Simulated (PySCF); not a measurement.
Geometry relaxation of BF2 (charge +1)

The run: geometry relaxation of BF2, charge +1. Method and program: PBE0/def2-TZVP, RKS, dispersion D4 (PySCF 2.14.0).

The atoms were displaced at random from an optimised geometry.

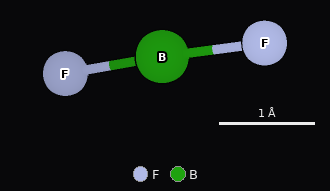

Figure 1. The input geometry (ball-and-stick view, seen at a tilt). Bond lengths as drawn: B–F 1.17 to 1.24 Å.

## Input file (job.py)
```python
from pyscf import gto, dft
from pyscf.geomopt.geometric_solver import kernel as optimise

system = gto.Mole()
system.atom = 'mol.xyz'
system.basis = 'def2-tzvp'
system.max_memory = 1860
system.charge = 1
system.verbose = 3
system.build()

calc0 = dft.RKS(system)
calc0.xc = 'pbe0'
calc0 = calc0.density_fit(auxbasis='def2-universal-jkfit')
calc0.grids.level = 4
calc0.disp = 'd4'
calc0.max_cycle = 100
calc0.conv_tol = 1e-09
converged, mol_eq = optimise(calc0, maxsteps=100)
print('converged:', converged)
print(mol_eq.tostring())

calc0.reset(mol_eq)
system = mol_eq
calc0.kernel()
e_final = calc0.e_tot
print('E = %.10f Eh' % e_final)
```

## File mol.xyz
```
3
BF2
F      0.296091     1.148179     0.277644
B     -0.037341    -0.006735    -0.016306
F     -0.308770    -1.109348    -0.302384
```

Machine: 1 thread of Arm Neoverse V1, 24 GiB of memory available, shared host.

Run as:
```bash
OMP_NUM_THREADS=1 python job.py
```

## The program's output
```
#|     Arguments passed to driver run_optimizer():      |#
customengine              <pyscf.geomopt.geometric_solver.PySCFEngine object>
maxiter                   100
----------------------------------------------------------
Custom engine selected.
Bonds will be generated from interatomic distances less than 1.20 times sum of covalent radii
9 internal coordinates being used (instead of 9 Cartesians)
Internal coordinate system (atoms numbered from 1):
Distance 1-2
Distance 2-3
LinearAngleX 1-2-3
LinearAngleY 1-2-3
Translation-X 1-3
Translation-Y 1-3
Translation-Z 1-3
Rotation-A 1-3
Rotation-B 1-3
Rotation-C 1-3
<class 'geometric.internal.Distance'> : 2
<class 'geometric.internal.LinearAngle'> : 2
<class 'geometric.internal.TranslationX'> : 1
<class 'geometric.internal.TranslationY'> : 1
<class 'geometric.internal.TranslationZ'> : 1
<class 'geometric.internal.RotationA'> : 1
<class 'geometric.internal.RotationB'> : 1
<class 'geometric.internal.RotationC'> : 1
> ===== Optimization Info: ====
> Job type: Energy minimization
> Maximum number of optimization cycles: 100
> Initial / maximum trust radius (Angstrom): 0.100 / 0.300
> Convergence Criteria:
> Will converge when all 5 criteria are reached:
>  |Delta-E| < 1.00e-06
>  RMS-Grad  < 3.00e-04
>  Max-Grad  < 4.50e-04
>  RMS-Disp  < 1.20e-03
>  Max-Disp  < 1.80e-03
> === End Optimization Info ===

Geometry optimization cycle 1
Cartesian coordinates (Angstrom)
 Atom        New coordinates             dX        dY        dZ
   F   0.296091   1.148179   0.277644    0.000000  0.000000  0.000000
   B  -0.037341  -0.006735  -0.016306    0.000000  0.000000  0.000000
   F  -0.308770  -1.109348  -0.302384    0.000000  0.000000  0.000000

WARN: Mole.unit (angstrom) is changed to Bohr

converged SCF energy = -224.122226302682
--------------- DFRKS_Scanner gradients ---------------
         x                y                z
0 F     0.0044657540     0.0098825376     0.0023273099
1 B    -0.0273450945    -0.0961123202    -0.0245093498
2 F     0.0228986925     0.0862170617     0.0221700607
----------------------------------------------
cycle 1: E = -224.122226303  dE = -224.122  norm(grad) = 0.138414
Step    0 : Gradient = 7.991e-02/1.029e-01 (rms/max) Energy = -224.1222263027
Hessian Eigenvalues: 5.00000e-02 5.00000e-02 5.00000e-02 ... 2.50000e-01 8.80310e-01 1.20850e+00

Geometry optimization cycle 2
Cartesian coordinates (Angstrom)
 Atom        New coordinates             dX        dY        dZ
   F   0.295143   1.157585   0.280456   -0.000948  0.009406  0.002812
   B  -0.028125   0.006822  -0.013409    0.009216  0.013557  0.002897
   F  -0.317653  -1.131907  -0.307713   -0.008883 -0.022559 -0.005329
converged SCF energy = -224.12658854399
--------------- DFRKS_Scanner gradients ---------------
         x                y                z
0 F     0.0022685678     0.0045359032     0.0010432855
1 B    -0.0084395774    -0.0249804344    -0.0062146187
2 F     0.0061848331     0.0204381892     0.0051637981
----------------------------------------------
cycle 2: E = -224.126588544  dE = -0.00436224  norm(grad) = 0.0352607
Step    1 : Displace = 1.817e-02/2.493e-02 (rms/max) Trust = 1.000e-01 (=) Grad = 2.036e-02/2.709e-02 (rms/max) E (change) = -224.1265885440 (-4.362e-03) Quality = 1.215
Hessian Eigenvalues: 4.99997e-02 5.00000e-02 5.00000e-02 ... 2.47268e-01 8.31131e-01 9.75969e-01

Geometry optimization cycle 3
Cartesian coordinates (Angstrom)
 Atom        New coordinates             dX        dY        dZ
   F   0.292689   1.159830   0.281348   -0.002455  0.002246  0.000892
   B  -0.022262   0.011183  -0.012777    0.005862  0.004362  0.000632
   F  -0.321645  -1.138246  -0.308918   -0.003992 -0.006339 -0.001205
converged SCF energy = -224.126933301863
--------------- DFRKS_Scanner gradients ---------------
         x                y                z
0 F     0.0005806844     0.0002409116     0.0000034115
1 B    -0.0018279049    -0.0031547418    -0.0006969904
2 F     0.0012542607     0.0029090689     0.0006892201
----------------------------------------------
cycle 3: E = -224.126933302  dE = -0.000344758  norm(grad) = 0.00496846
Step    2 : Displace = 6.398e-03/7.680e-03 (rms/max) Trust = 1.414e-01 (+) Grad = 2.869e-03/3.712e-03 (rms/max) E (change) = -224.1269333019 (-3.448e-04) Quality = 1.149
Hessian Eigenvalues: 4.99964e-02 5.00000e-02 5.00000e-02 ... 2.47128e-01 7.77971e-01 9.29667e-01

Geometry optimization cycle 4
Cartesian coordinates (Angstrom)
 Atom        New coordinates             dX        dY        dZ
   F   0.291177   1.160711   0.281714   -0.001512  0.000881  0.000366
   B  -0.019751   0.011612  -0.012914    0.002511  0.000428 -0.000137
   F  -0.322940  -1.139361  -0.308966   -0.001295 -0.001115 -0.000048
converged SCF energy = -224.126945713269
--------------- DFRKS_Scanner gradients ---------------
         x                y                z
0 F     0.0002231070    -0.0001819898    -0.0000763478
1 B    -0.0004388107     0.0003113562     0.0001396580
2 F     0.0002193807    -0.0001321129    -0.0000656566
----------------------------------------------
cycle 4: E = -224.126945713  dE = -1.24114e-05  norm(grad) = 0.000683828
Step    3 : Displace = 2.026e-03/2.643e-03 (rms/max) Trust = 2.000e-01 (+) Grad = 3.948e-04/5.559e-04 (rms/max) E (change) = -224.1269457133 (-1.241e-05) Quality = 1.150
Hessian Eigenvalues: 4.99118e-02 5.00000e-02 5.00000e-02 ... 2.47128e-01 8.65011e-01 9.78453e-01

Geometry optimization cycle 5
Cartesian coordinates (Angstrom)
 Atom        New coordinates             dX        dY        dZ
   F   0.290139   1.161089   0.281865   -0.001038  0.000378  0.000151
   B  -0.018495   0.011421  -0.013097    0.001256 -0.000191 -0.000183
   F  -0.323319  -1.139431  -0.308831   -0.000380 -0.000070  0.000134
converged SCF energy = -224.126947108189
--------------- DFRKS_Scanner gradients ---------------
         x                y                z
0 F     0.0001147350    -0.0000961635    -0.0000388756
1 B    -0.0001327258     0.0004840420     0.0001539960
2 F     0.0000198457    -0.0003892807    -0.0001163011
----------------------------------------------
cycle 5: E = -224.126947108  dE = -1.39492e-06  norm(grad) = 0.000681916
Step    4 : Displace = 9.588e-04/1.348e-03 (rms/max) Trust = 2.828e-01 (+) Grad = 3.937e-04/5.250e-04 (rms/max) E (change) = -224.1269471082 (-1.395e-06) Quality = 1.432
Hessian Eigenvalues: 4.82228e-02 5.00000e-02 5.00000e-02 ... 2.47128e-01 8.48623e-01 1.04270e+00

Geometry optimization cycle 6
Cartesian coordinates (Angstrom)
 Atom        New coordinates             dX        dY        dZ
   F   0.288881   1.161426   0.281966   -0.001258  0.000337  0.000102
   B  -0.017351   0.011124  -0.013299    0.001144 -0.000297 -0.000201
   F  -0.323357  -1.139358  -0.308636   -0.000038  0.000073  0.000196
converged SCF energy = -224.126947680974
--------------- DFRKS_Scanner gradients ---------------
         x                y                z
0 F     0.0000195991     0.0000091613     0.0000025744
1 B     0.0000262907     0.0001639019     0.0000437416
2 F    -0.0000457688    -0.0001731723    -0.0000463958
----------------------------------------------
cycle 6: E = -224.126947681  dE = -5.72785e-07  norm(grad) = 0.000253336
```

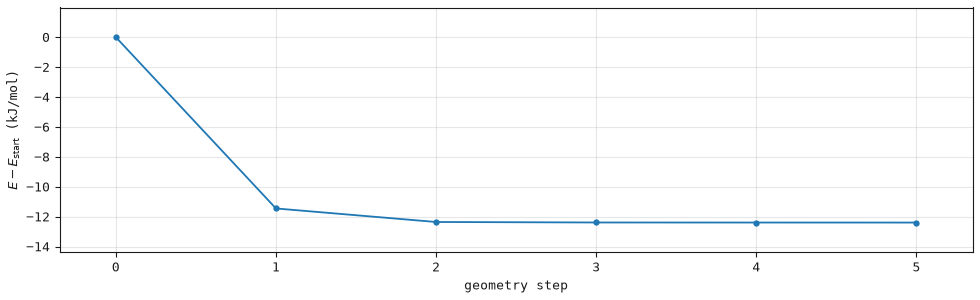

Figure 2. Progress of the relaxation, step by step (steps are counted from 0).

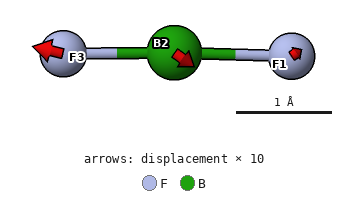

Figure 3. The starting structure with the displacements as red arrows, magnified 10 times (ball-and-stick view, seen at a tilt). The two geometries are laid on each other by the best rigid fit. After 5 geometry steps the energy has fallen by 12.4 kJ/mol. The largest force component goes from 4.9 to 0.0089 eV/Å. The largest move after the best rigid fit is that of F3, 0.034 Å. By element the largest moves are F 0.034 Å, B 0.027 Å. Distances before and after: B2–F3 1.171 → 1.227 Å, F1–B2 1.238 → 1.226 Å. Among the angles that change: F1–B2–F3 177.8° → 180.0°. (Atoms are counted from 1 in the order of the input.)

```
Step    5 : Displace = 8.933e-04/1.262e-03 (rms/max) Trust = 3.000e-01 (+) Grad = 1.463e-04/1.850e-04 (rms/max) E (change) = -224.1269476810 (-5.728e-07) Quality = 1.084
Hessian Eigenvalues: 4.82228e-02 5.00000e-02 5.00000e-02 ... 2.47128e-01 8.48623e-01 1.04270e+00
Converged! =D

converged: True
F           0.28888119        1.16142588        0.28196645
B          -0.01735096        0.01112386       -0.01329851
F          -0.32335743       -1.13935752       -0.30863585
converged SCF energy = -224.126947680994
E = -224.1269476810 Eh
```

## Trajectory as extended XYZ (Å, eV, eV/Å), 6 frames, from step=0 to step=5
```
3
Properties=species:S:1:pos:R:3:forces:R:3 step=0 energy=-6098.67647
F     0.2961    1.1482    0.2776   -0.2296  -0.5082  -0.1197
B    -0.0373   -0.0067   -0.0163    1.4061   4.9423   1.2603
F    -0.3088   -1.1093   -0.3024   -1.1775  -4.4335  -1.1400
3
Properties=species:S:1:pos:R:3:forces:R:3 step=1 energy=-6098.79517
F     0.2951    1.1576    0.2805   -0.1167  -0.2332  -0.0536
B    -0.0281    0.0068   -0.0134    0.4340   1.2845   0.3196
F    -0.3177   -1.1319   -0.3077   -0.3180  -1.0510  -0.2655
3
Properties=species:S:1:pos:R:3:forces:R:3 step=2 energy=-6098.80455
F     0.2927    1.1598    0.2813   -0.0299  -0.0124  -0.0002
B    -0.0223    0.0112   -0.0128    0.0940   0.1622   0.0358
F    -0.3216   -1.1382   -0.3089   -0.0645  -0.1496  -0.0354
3
Properties=species:S:1:pos:R:3:forces:R:3 step=3 energy=-6098.80489
F     0.2912    1.1607    0.2817   -0.0115   0.0094   0.0039
B    -0.0198    0.0116   -0.0129    0.0226  -0.0160  -0.0072
F    -0.3229   -1.1394   -0.3090   -0.0113   0.0068   0.0034
3
Properties=species:S:1:pos:R:3:forces:R:3 step=4 energy=-6098.80493
F     0.2901    1.1611    0.2819   -0.0059   0.0049   0.0020
B    -0.0185    0.0114   -0.0131    0.0068  -0.0249  -0.0079
F    -0.3233   -1.1394   -0.3088   -0.0010   0.0200   0.0060
3
Properties=species:S:1:pos:R:3:forces:R:3 step=5 energy=-6098.80494
F     0.2889    1.1614    0.2820   -0.0010  -0.0005  -0.0001
B    -0.0174    0.0111   -0.0133   -0.0014  -0.0084  -0.0022
F    -0.3234   -1.1394   -0.3086    0.0024   0.0089   0.0024
```

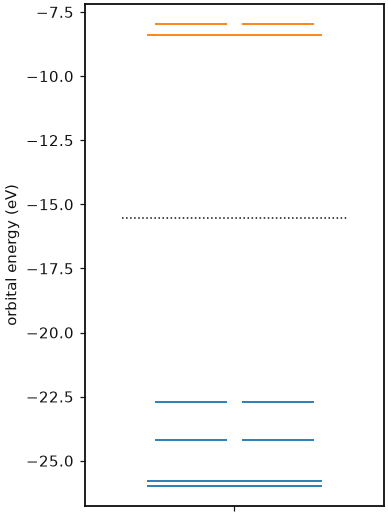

Figure 4. Orbital energies near the frontier; the dotted line parts filled from empty levels, and levels within 0.02 eV of each other stand side by side. Highest filled −22.69 eV, lowest empty −8.38 eV, 14.31 eV apart.

## Summary

```csv
quantity,value
outcome,converged
total energy,−224.126948 hartree
dispersion energy,−0.000531 hartree
basis functions,93
HOMO,−22.69 eV
LUMO,−8.38 eV
wall time,37 s
peak memory,0.88 GiB
```

## Notes

Further notes kept with the run: dipole of an ion depends on the origin.
